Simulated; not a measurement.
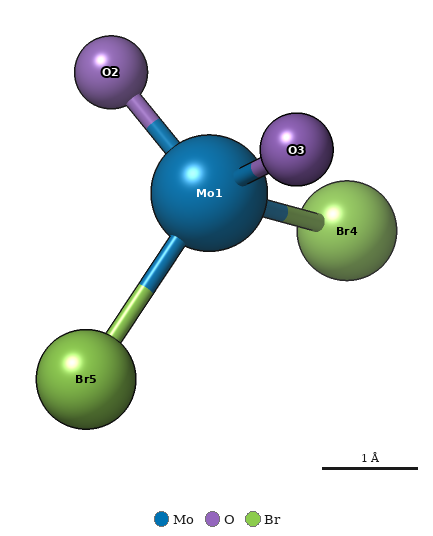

Fig. 1: The structure as given in the input (ball-and-stick view, seen at a tilt; atoms are numbered from 1 in the order of the input). Sticks mark near contacts.

## Run report: MoBr2O2, single-point calculation

System: MoBr2O2, multiplicity 2.
Method: UKS wB97X/def2-mTZVPP.

The geometry comes from this level: B3LYP-D4/def2-SVP.

**The input**
```yaml
crystal:
  periodic: [false, false, false]
  atoms:
    - {symbol: Mo, position_ang: [0.117717, -0.000278, 0.082589]}
    - {symbol: O, position_ang: [0.159264, -0.014549, 1.756014]}
    - {symbol: O, position_ang: [1.705418, 0.009846, -0.447863]}
    - {symbol: Br, position_ang: [-0.998249, 2.003917, -0.678259]}
    - {symbol: Br, position_ang: [-0.984160, -1.998926, -0.712481]}
basis:
  gaussian: {orbitals: def2-mTZVPP}
magnetization: {spin_polarized: true, initial_magnetization: 1}
hamiltonian: {xc: {name: wB97X}}
scf: {omitted_lower_state_checks: [starts]}
output: {forces: true}
```

Command:
```bash
dft run in.yaml --threads 4 --pin off --events-out ev --progress --plain --max-ram 3916MiB
```

**Log**
```
Error: a molecule whose nuclei and cores have a total charge of 100 cannot have a net charge of 0 together with 1 unpaired electrons
```

**What the run reported**

- outcome: refused by the program
- hardware: 4 threads of AMD EPYC, 23 GiB of memory available, shared host

The input was spoiled on purpose: the charge and multiplicity don't fit the number of electrons. The program refused the input: “a molecule whose nuclei and cores have a total charge of 100 cannot have a net charge of 0 together with 1 unpaired electrons”

The run behind this (5 atoms in its input) lasted 0.05 s of wall time on 4 threads of AMD EPYC 7B13. The machine was shared, and the program was a development build.
